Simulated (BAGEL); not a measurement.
**HF/6-31G(d) (density fitting with qzvpp-jkfit, spherical functions) run of CH5AlO (SMILES [CH3][AlH][OH])**

What is the energy change on altering one bond length of CH5AlO at HF/6-31G* (density fitting with qzvpp-jkfit, spherical functions)? 

The calculation is run with BAGEL 1.2.2.

27 further runs of the same task are left out: 2 that didn't finish, 25 set aside as unsound or not needed.

## 1. The structure to begin with

The species is CH5AlO (8 atoms), meant as a singlet with charge 0. As SMILES, `[CH3][AlH][OH]`. The coordinates come from a PBE0-D4/def2-TZVP relaxation. This is one conformer, not always the lowest.

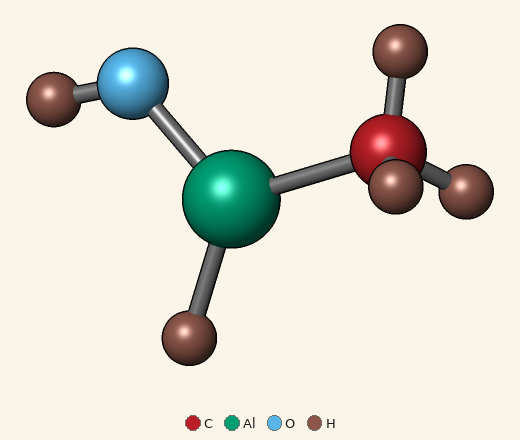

The structure, seen from a chosen angle (carbon red, aluminium teal, oxygen blue, hydrogen brown).

## 2. A single-point energy at HF/6-31G(d) (density fitting with qzvpp-jkfit, spherical functions)

calc.json reads:

```json
{ "bagel": [

{
  "title": "molecule",
  "basis": "6-31gs.json",
  "df_basis": "qzvpp-jkfit",
  "angstrom": "true",
  "geometry": [
    { "atom": "C", "xyz": [   -0.777900,    0.982200,   -0.070900 ] },
    { "atom": "Al", "xyz": [    0.579700,   -0.394200,   -0.239900 ] },
    { "atom": "O", "xyz": [    0.544600,   -1.676400,    0.876800 ] },
    { "atom": "H", "xyz": [   -0.325100,    1.954500,    0.149300 ] },
    { "atom": "H", "xyz": [   -1.491400,    0.755400,    0.724300 ] },
    { "atom": "H", "xyz": [   -1.335700,    1.105000,   -1.004800 ] },
    { "atom": "H", "xyz": [    1.716800,   -0.394500,   -1.350200 ] },
    { "atom": "H", "xyz": [    1.181200,   -2.389100,    0.859500 ] }
  ]
},
{ "title": "hf" },
{ "title": "print", "file": "orbitals.molden", "orbitals": "true" }

]}
```

The basis set 6-31G* is read from a file made from the Basis Set Exchange's data (not shown).

The run is started by

```bash
BAGEL_NUM_THREADS=1 BAGEL calc.json > calc.out
```

Standard output:

```text
* using 1 threads per process

  ===============================================================
  ===============================================================

  *** Geometry ***

  { "atom" : "C", "xyz" : [     -1.470018,      1.856089,     -0.133982 ] },
  { "atom" : "Al", "xyz" : [      1.095474,     -0.744930,     -0.453345 ] },
  { "atom" : "O", "xyz" : [      1.029145,     -3.167937,      1.656912 ] },
  { "atom" : "H", "xyz" : [     -0.614350,      3.693470,      0.282136 ] },
  { "atom" : "H", "xyz" : [     -2.818338,      1.427499,      1.368729 ] },
  { "atom" : "H", "xyz" : [     -2.524107,      2.088147,     -1.898797 ] },
  { "atom" : "H", "xyz" : [      3.244282,     -0.745497,     -2.551508 ] },
  { "atom" : "H", "xyz" : [      2.232144,     -4.514745,      1.624220 ] },

  Number of auxiliary basis functions:      370

  Since a DF basis is specified, we compute 2- and 3-index integrals:
    o Being stored without compression. Storage requirement is 0.009 GB

  Number of basis functions:       56
  Number of electrons      :       32

    * METHOD: MOLECULE                             0.12

  *** RHF ***

  === Nuclear Repulsion ===
    98.9765195895

      * DIIS with orbital gradients will be used.

  === RHF iteration (6-31gs.json) ===
      0       -357.35738159          0.03069205           0.02
      1       -357.49850693          0.01994678           0.02
      2       -357.58628030          0.00211253           0.02
      3       -357.58760890          0.00068091           0.02
      4       -357.58774995          0.00009566           0.02
      5       -357.58775385          0.00001690           0.02
      6       -357.58775402          0.00000492           0.02
      7       -357.58775403          0.00000117           0.02
      8       -357.58775403          0.00000028           0.02
      9       -357.58775403          0.00000011           0.02
     10       -357.58775403          0.00000005           0.02
     11       -357.58775403          0.00000001           0.02
    * SCF iteration converged.

    * Permanent dipole moment:
           (   -0.292443,     0.050369,     0.240545) a.u.

    * METHOD: HF                                   0.33

    * METHOD: PRINT                                0.01

  ===============================================================
```

Wall time 0.58 s (1 thread of Arm Neoverse V1, shared host).

## 3. The distorted shape, same level

job.json reads:

```json
{ "bagel": [

{
  "title": "molecule",
  "basis": "6-31gs.json",
  "df_basis": "qzvpp-jkfit",
  "angstrom": "true",
  "geometry": [
    { "atom": "C", "xyz": [      -0.845830,       0.836333,      -0.103935 ] },
    { "atom": "Al", "xyz": [       0.511770,      -0.540067,      -0.272935 ] },
    { "atom": "O", "xyz": [       0.476670,      -1.822267,       0.843765 ] },
    { "atom": "H", "xyz": [      -0.325100,       1.954500,       0.149300 ] },
    { "atom": "H", "xyz": [      -1.559330,       0.609533,       0.691265 ] },
    { "atom": "H", "xyz": [      -1.403630,       0.959133,      -1.037835 ] },
    { "atom": "H", "xyz": [       1.648870,      -0.540367,      -1.383235 ] },
    { "atom": "H", "xyz": [       1.113270,      -2.534967,       0.826465 ] }
  ]
},

{
  "title": "hf"
},

{
  "title": "print",
  "file": "orbitals.molden",
  "orbitals": "true"
}

]}
```

The basis set 6-31G* is read from a file made from the Basis Set Exchange's data (not shown).

The run is started by

```bash
BAGEL_NUM_THREADS=1 BAGEL job.json > job.out
```

Standard output:

```text
* using 1 threads per process

  ===============================================================
  ===============================================================

  *** Geometry ***

  { "atom" : "C", "xyz" : [     -1.598387,      1.580440,     -0.196409 ] },
  { "atom" : "Al", "xyz" : [      0.967105,     -1.020579,     -0.515772 ] },
  { "atom" : "O", "xyz" : [      0.900776,     -3.443586,      1.594485 ] },
  { "atom" : "H", "xyz" : [     -0.614350,      3.693470,      0.282136 ] },
  { "atom" : "H", "xyz" : [     -2.946707,      1.151850,      1.306302 ] },
  { "atom" : "H", "xyz" : [     -2.652476,      1.812499,     -1.961224 ] },
  { "atom" : "H", "xyz" : [      3.115913,     -1.021146,     -2.613935 ] },
  { "atom" : "H", "xyz" : [      2.103775,     -4.790393,      1.561793 ] },

  Number of auxiliary basis functions:      370

  Since a DF basis is specified, we compute 2- and 3-index integrals:
    o Being stored without compression. Storage requirement is 0.009 GB

  Number of basis functions:       56
  Number of electrons      :       32

    * METHOD: MOLECULE                             0.12

  *** RHF ***

  === Nuclear Repulsion ===
    98.3961861291

      * DIIS with orbital gradients will be used.

  === RHF iteration (6-31gs.json) ===
      0       -357.34587301          0.03057686           0.02
      1       -357.48436451          0.01997640           0.02
      2       -357.57249251          0.00208457           0.02
      3       -357.57383508          0.00068114           0.02
      4       -357.57397297          0.00009950           0.02
      5       -357.57397743          0.00001985           0.02
      6       -357.57397768          0.00000587           0.02
      7       -357.57397770          0.00000139           0.02
      8       -357.57397770          0.00000029           0.02
      9       -357.57397770          0.00000009           0.02
     10       -357.57397770          0.00000005           0.02
     11       -357.57397770          0.00000001           0.02
    * SCF iteration converged.

    * Permanent dipole moment:
           (   -0.265224,     0.111780,     0.254862) a.u.

    * METHOD: HF                                   0.34

    * METHOD: PRINT                                0.01

  ===============================================================
```

Run time: 0.6 s. Hardware: 1 thread of Arm Neoverse V1, shared host.

## 4. Summary of results

Level: HF/6-31G* (density fitting with qzvpp-jkfit, spherical functions).

| quantity | value |
| --- | --- |
| first shape: total energy | -357.58775 Eh |
| first shape: dipole moment | 0.97 D |
| first shape: HOMO energy | -11.05 eV |
| first shape: LUMO energy | 2.29 eV |
| first shape: HOMO–LUMO gap | 13.34 eV |
| distorted shape: total energy | -357.57398 Eh |
| distorted shape: dipole moment | 0.98 D |
| distorted shape: HOMO energy | -11.08 eV |
| distorted shape: LUMO energy | 2.28 eV |
| distorted shape: HOMO–LUMO gap | 13.36 eV |
| energy change with the C1–H4 bond stretched from 1.095 to 1.259 Å | 0.375 eV |

In words: With the C1–H4 bond stretched from 1.095 to 1.259 Å the energy rises by 0.37 eV (8.6 kcal/mol). The first shape isn't relaxed at this level, so the change isn't measured from a minimum.
